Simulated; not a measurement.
# Lattice vibrations of NaCl along high-symmetry lines

A single layer of NaCl with a square cell, 2.9 Å from its lowest to its highest nuclei; a = 3.876 Å in the plane. Frequencies computed with PBEsol by density-functional perturbation theory on 4 × 4 × 1 wavevectors (a plane-wave cutoff of 420 eV and 8 × 8 × 1 k-points). The density of states is smoothed a little.

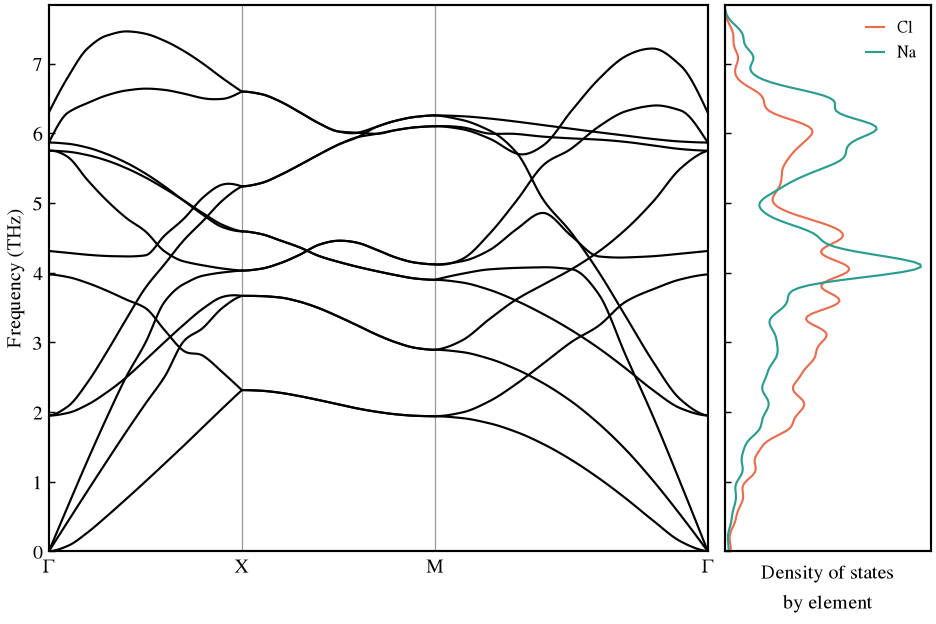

With four atoms in the primitive cell there are 12 branches, three of them acoustic. The highest frequency on these lines is 7.46 THz, between Γ and X, about 40 % of the way from Γ. The density of states peaks near 4.08 THz; half of all modes lie below 4.20 THz. With these modes the heat capacity at 300 K is 96 % of the Dulong–Petit value. The zero-point energy comes to 26 meV per atom.

Measured cost: 4.8 min on 8 threads of Arm Neoverse V1, shared host (DFPT phonons, PBEsol, NaCl, 4 atoms, k-mesh 8×8×1, cutoff 420 eV, q-mesh 4×4×1).
